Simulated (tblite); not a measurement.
Run report: Sn$_{3}$H$_{8}$, geometry relaxation

Sn$_{3}$H$_{8}$, computed with GFN2-xTB geometry optimisation, gas phase (tblite 0.8.0).

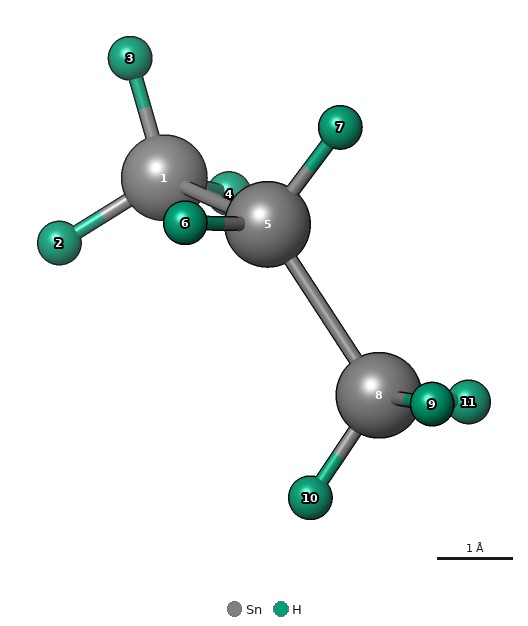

Figure 1. The structure as given in the input (ball-and-stick view, seen at a tilt; atoms are numbered from 1 in the order of the input). Sticks mark near contacts.

### Input file
```
{"job": {"kind": "relax", "xc": "GFN2-xTB", "basis": "xTB"}, "charge": 0, "multiplicity": 1}
Sn    -1.723700     0.324500    -1.646000
H     -1.296200    -0.515500    -3.019200
H     -3.370900     0.147800    -1.497900
H     -1.470300     1.949200    -2.027300
Sn    -0.468700    -0.519200     0.620100
H     -0.624300    -2.194800     0.678900
H     -1.393200    -0.065300     1.933600
Sn     2.139900     0.125200     1.133400
H      2.635100    -0.539400     2.575200
H      3.177200    -0.459200    -0.021300
H      2.405900     1.752100     1.218600
```

The first line tells a small driver script what to run in tblite; the rest is the geometry in Å.

Hardware: 1 CPU thread, shared host.

Launch command:
```bash
OMP_NUM_THREADS=1 python <driver script> task.json out
```

### The program's output
```
step      E/eV     max force
  0    -281.98986    0.297
  1    -281.99368    0.192
  2    -281.99680    0.055
  3    -281.99692    0.049
  4    -281.99738    0.029
  5    -281.99745    0.029
  6    -281.99761    0.031
  7    -281.99772    0.041
  8    -281.99782    0.038
  9    -281.99788    0.025
 10    -281.99792    0.014
 11    -281.99794    0.010
```

### Trajectory as extended XYZ (Å, eV, eV/Å), 12 frames, from step=0 to step=11
```
11
Properties=species:S:1:pos:R:3:forces:R:3 step=0 energy=-281.98986
Sn   -1.7237    0.3245   -1.6460    0.0100   0.2140  -0.0390
H    -1.2962   -0.5155   -3.0192    0.0260  -0.0250   0.0060
H    -3.3709    0.1478   -1.4979   -0.0290   0.0000   0.0040
H    -1.4703    1.9492   -2.0273   -0.0190  -0.1950   0.0680
Sn   -0.4687   -0.5192    0.6201    0.2170   0.0140  -0.1780
H    -0.6243   -2.1948    0.6789   -0.0010  -0.0080   0.0230
H    -1.3932   -0.0653    1.9336   -0.1030   0.0350   0.1310
Sn    2.1399    0.1252    1.1334   -0.1980  -0.2210   0.0110
H     2.6351   -0.5394    2.5752    0.0010   0.0350  -0.0020
H     3.1772   -0.4592   -0.0213    0.0520  -0.0070  -0.0500
H     2.4059    1.7521    1.2186    0.0440   0.1570   0.0250
11
Properties=species:S:1:pos:R:3:forces:R:3 step=1 energy=-281.99368
Sn   -1.7236    0.3276   -1.6465   -0.0030   0.1390  -0.0340
H    -1.2958   -0.5158   -3.0191    0.0220  -0.0140   0.0170
H    -3.3713    0.1478   -1.4978   -0.0150   0.0040   0.0040
H    -1.4706    1.9464   -2.0264   -0.0120  -0.1380   0.0530
Sn   -0.4656   -0.5190    0.6176    0.1310   0.0180  -0.1310
H    -0.6243   -2.1949    0.6792    0.0020  -0.0060   0.0190
H    -1.3946   -0.0648    1.9354   -0.0650   0.0210   0.0810
Sn    2.1371    0.1221    1.1335   -0.1340  -0.1380   0.0000
H     2.6351   -0.5389    2.5751    0.0020   0.0250   0.0100
H     3.1779   -0.4593   -0.0220    0.0420  -0.0060  -0.0400
H     2.4066    1.7543    1.2189    0.0290   0.0940   0.0210
11
Properties=species:S:1:pos:R:3:forces:R:3 step=2 energy=-281.99680
Sn   -1.7237    0.3335   -1.6479   -0.0270  -0.0120  -0.0170
H    -1.2949   -0.5164   -3.0184    0.0150   0.0050   0.0320
H    -3.3719    0.1479   -1.4976    0.0080   0.0110   0.0040
H    -1.4711    1.9405   -2.0241    0.0040  -0.0160   0.0200
Sn   -0.4599   -0.5183    0.6120   -0.0320   0.0170  -0.0420
H    -0.6242   -2.1951    0.6800    0.0080   0.0020   0.0090
H    -1.3974   -0.0639    1.9389    0.0050  -0.0030  -0.0100
Sn    2.1314    0.1162    1.1336   -0.0050   0.0040  -0.0160
H     2.6352   -0.5379    2.5755    0.0020   0.0090   0.0250
H     3.1797   -0.4595   -0.0238    0.0200  -0.0020  -0.0190
H     2.4078    1.7583    1.2198    0.0020  -0.0160   0.0130
11
Properties=species:S:1:pos:R:3:forces:R:3 step=3 energy=-281.99692
Sn   -1.7241    0.3336   -1.6483   -0.0250  -0.0150  -0.0130
H    -1.2947   -0.5164   -3.0179    0.0150   0.0030   0.0280
H    -3.3718    0.1481   -1.4976    0.0040   0.0110   0.0030
H    -1.4711    1.9400   -2.0237    0.0040  -0.0110   0.0180
Sn   -0.4601   -0.5180    0.6112   -0.0340   0.0140  -0.0330
H    -0.6241   -2.1951    0.6802    0.0080   0.0050   0.0080
H    -1.3975   -0.0639    1.9389    0.0080  -0.0030  -0.0140
Sn    2.1310    0.1160    1.1333    0.0010   0.0040  -0.0140
H     2.6352   -0.5377    2.5759    0.0000   0.0100   0.0210
H     3.1801   -0.4596   -0.0241    0.0170  -0.0010  -0.0160
H     2.4079    1.7582    1.2201    0.0010  -0.0170   0.0120
11
Properties=species:S:1:pos:R:3:forces:R:3 step=4 energy=-281.99738
Sn   -1.7269    0.3331   -1.6501   -0.0070  -0.0060   0.0070
H    -1.2928   -0.5160   -3.0145    0.0160  -0.0110   0.0000
H    -3.3714    0.1493   -1.4972   -0.0250   0.0060   0.0010
H    -1.4707    1.9376   -2.0212    0.0050   0.0070   0.0110
Sn   -0.4628   -0.5162    0.6062   -0.0160  -0.0060   0.0090
H    -0.6232   -2.1947    0.6813    0.0070   0.0170   0.0010
H    -1.3972   -0.0640    1.9381    0.0120  -0.0020  -0.0260
Sn    2.1299    0.1153    1.1318    0.0160  -0.0150  -0.0010
H     2.6353   -0.5364    2.5784   -0.0120   0.0170  -0.0090
H     3.1824   -0.4597   -0.0262    0.0040   0.0060   0.0000
H     2.4083    1.7571    1.2216    0.0010  -0.0110   0.0080
11
Properties=species:S:1:pos:R:3:forces:R:3 step=5 energy=-281.99745
Sn   -1.7276    0.3328   -1.6503   -0.0040  -0.0010   0.0080
H    -1.2922   -0.5161   -3.0139    0.0160  -0.0140  -0.0040
H    -3.3717    0.1497   -1.4971   -0.0290   0.0050   0.0000
H    -1.4705    1.9373   -2.0206    0.0040   0.0060   0.0110
Sn   -0.4636   -0.5160    0.6055   -0.0030  -0.0080   0.0120
H    -0.6229   -2.1943    0.6815    0.0060   0.0160   0.0000
H    -1.3969   -0.0641    1.9374    0.0080  -0.0010  -0.0220
Sn    2.1300    0.1150    1.1314    0.0100  -0.0180  -0.0010
H     2.6351   -0.5359    2.5788   -0.0130   0.0160  -0.0120
H     3.1828   -0.4596   -0.0266    0.0030   0.0060   0.0020
H     2.4084    1.7566    1.2220    0.0020  -0.0090   0.0070
11
Properties=species:S:1:pos:R:3:forces:R:3 step=6 energy=-281.99761
Sn   -1.7292    0.3322   -1.6506   -0.0010   0.0070   0.0090
H    -1.2904   -0.5168   -3.0125    0.0130  -0.0150  -0.0090
H    -3.3732    0.1506   -1.4969   -0.0310   0.0030  -0.0030
H    -1.4701    1.9368   -2.0189    0.0030   0.0040   0.0090
Sn   -0.4655   -0.5157    0.6041    0.0290  -0.0060   0.0090
H    -0.6221   -2.1931    0.6819    0.0020   0.0080  -0.0010
H    -1.3961   -0.0643    1.9355   -0.0030   0.0040  -0.0080
Sn    2.1305    0.1139    1.1306   -0.0050  -0.0140  -0.0040
H     2.6344   -0.5343    2.5792   -0.0120   0.0110  -0.0120
H     3.1840   -0.4593   -0.0275    0.0020   0.0050   0.0040
H     2.4086    1.7554    1.2232    0.0010  -0.0070   0.0050
11
Properties=species:S:1:pos:R:3:forces:R:3 step=7 energy=-281.99772
Sn   -1.7303    0.3319   -1.6506   -0.0020   0.0040   0.0070
H    -1.2890   -0.5175   -3.0119    0.0090  -0.0120  -0.0060
H    -3.3748    0.1512   -1.4969   -0.0240   0.0020  -0.0050
H    -1.4697    1.9366   -2.0175    0.0020   0.0050   0.0080
Sn   -0.4661   -0.5156    0.6034    0.0410  -0.0010   0.0040
H    -0.6215   -2.1921    0.6822    0.0000  -0.0010  -0.0010
H    -1.3956   -0.0643    1.9340   -0.0080   0.0070   0.0010
Sn    2.1307    0.1128    1.1301   -0.0110  -0.0020  -0.0080
H     2.6336   -0.5330    2.5792   -0.0090   0.0050  -0.0070
H     3.1848   -0.4590   -0.0280    0.0030   0.0030   0.0040
H     2.4088    1.7544    1.2240    0.0000  -0.0100   0.0020
11
Properties=species:S:1:pos:R:3:forces:R:3 step=8 energy=-281.99782
Sn   -1.7314    0.3318   -1.6504   -0.0050  -0.0040   0.0030
H    -1.2873   -0.5186   -3.0114    0.0030  -0.0060   0.0010
H    -3.3771    0.1519   -1.4969   -0.0120   0.0020  -0.0070
H    -1.4693    1.9365   -2.0160    0.0020   0.0060   0.0060
Sn   -0.4657   -0.5156    0.6029    0.0380   0.0050  -0.0030
H    -0.6209   -2.1911    0.6825   -0.0010  -0.0100  -0.0010
H    -1.3953   -0.0642    1.9325   -0.0090   0.0080   0.0080
Sn    2.1307    0.1116    1.1294   -0.0100   0.0120  -0.0100
H     2.6326   -0.5316    2.5790   -0.0060  -0.0030   0.0000
H     3.1856   -0.4586   -0.0283    0.0030   0.0010   0.0040
H     2.4090    1.7533    1.2249   -0.0020  -0.0130   0.0000
11
Properties=species:S:1:pos:R:3:forces:R:3 step=9 energy=-281.99788
Sn   -1.7321    0.3317   -1.6502   -0.0070  -0.0080   0.0000
H    -1.2862   -0.5193   -3.0112   -0.0010  -0.0010   0.0060
H    -3.3788    0.1523   -1.4971   -0.0030   0.0030  -0.0080
H    -1.4690    1.9366   -2.0150    0.0010   0.0060   0.0040
Sn   -0.4647   -0.5156    0.6026    0.0230   0.0070  -0.0060
H    -0.6206   -2.1907    0.6826    0.0000  -0.0130   0.0000
H    -1.3953   -0.0640    1.9317   -0.0060   0.0080   0.0070
Sn    2.1305    0.1110    1.1288   -0.0030   0.0170  -0.0080
H     2.6318   -0.5308    2.5787   -0.0050  -0.0070   0.0030
H     3.1861   -0.4583   -0.0284    0.0040  -0.0010   0.0030
H     2.4091    1.7524    1.2254   -0.0030  -0.0100  -0.0020
11
Properties=species:S:1:pos:R:3:forces:R:3 step=10 energy=-281.99792
Sn   -1.7326    0.3315   -1.6500   -0.0060  -0.0080   0.0000
H    -1.2857   -0.5198   -3.0110   -0.0030   0.0020   0.0080
H    -3.3799    0.1526   -1.4973    0.0020   0.0030  -0.0080
H    -1.4688    1.9368   -2.0144    0.0000   0.0020   0.0040
Sn   -0.4636   -0.5155    0.6024    0.0050   0.0050  -0.0050
H    -0.6204   -2.1907    0.6826    0.0010  -0.0110   0.0000
H    -1.3954   -0.0636    1.9314   -0.0010   0.0060   0.0030
Sn    2.1304    0.1111    1.1283    0.0050   0.0130  -0.0030
H     2.6312   -0.5305    2.5786   -0.0050  -0.0070   0.0020
H     3.1865   -0.4581   -0.0283    0.0040  -0.0010   0.0020
H     2.4091    1.7516    1.2257   -0.0030  -0.0030  -0.0020
11
Properties=species:S:1:pos:R:3:forces:R:3 step=11 energy=-281.99794
Sn   -1.7329    0.3313   -1.6499   -0.0030  -0.0030   0.0010
H    -1.2855   -0.5200   -3.0108   -0.0040   0.0010   0.0070
H    -3.3802    0.1528   -1.4976    0.0020   0.0020  -0.0080
H    -1.4687    1.9369   -2.0140   -0.0010  -0.0010   0.0040
Sn   -0.4630   -0.5153    0.6022   -0.0040   0.0010  -0.0020
H    -0.6203   -2.1909    0.6826    0.0030  -0.0070   0.0000
H    -1.3955   -0.0634    1.9314    0.0030   0.0050   0.0000
Sn    2.1304    0.1114    1.1280    0.0090   0.0050   0.0010
H     2.6309   -0.5305    2.5786   -0.0060  -0.0060  -0.0010
H     3.1867   -0.4581   -0.0283    0.0040  -0.0010   0.0020
H     2.4090    1.7513    1.2257   -0.0020   0.0040  -0.0020
```

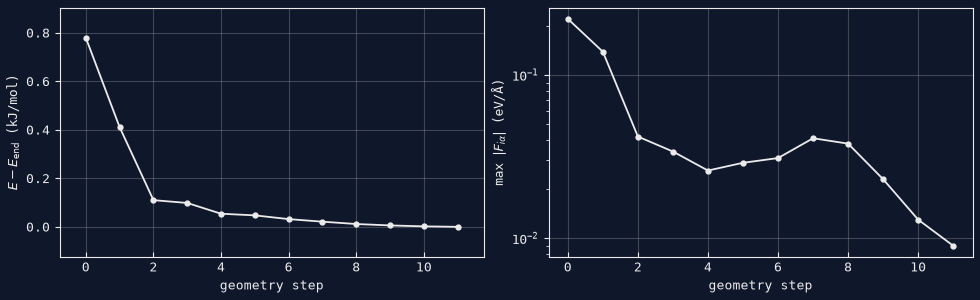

Figure 2. Progress of the relaxation, step by step (steps are counted from 0).

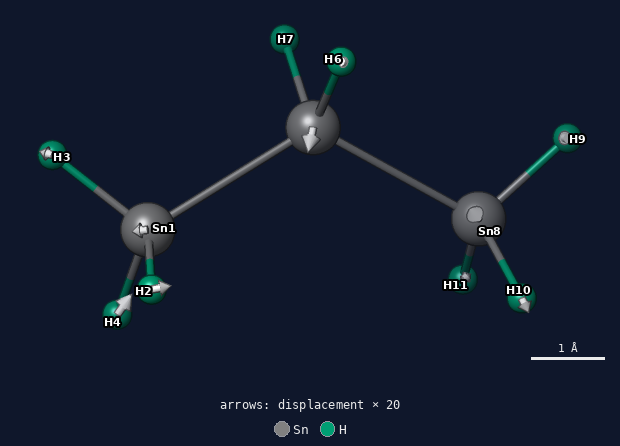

Figure 3. The starting structure with the displacements as white arrows, magnified 20 times (ball-and-stick view, seen at a tilt). The two geometries are laid on each other by the best rigid fit. After 11 geometry steps the energy has fallen by 0.78 kJ/mol. The largest force component goes from 0.22 to 0.009 eV/Å. Sn5 moves most after the best rigid fit: 0.019 Å. By element the largest moves are Sn 0.019 Å, H 0.018 Å. Distances before and after: Sn1–H4 1.688 → 1.667 Å, Sn5–H7 1.669 → 1.685 Å, Sn5–Sn8 2.736 → 2.719 Å, Sn8–H11 1.651 → 1.666 Å. (Atoms are counted from 1 in the order of the input.)

### Results in brief

```csv
quantity,value
outcome,converged
total energy,−281.9979 eV
peak memory,0.18 GiB
```

Cost: the GFN2-xTB geometry optimisation behind this (11 atoms in its input) needed 0.15 s (wall time) on one thread of Intel Xeon Platinum 8259CL. The machine was shared with other jobs, which can slow a run.
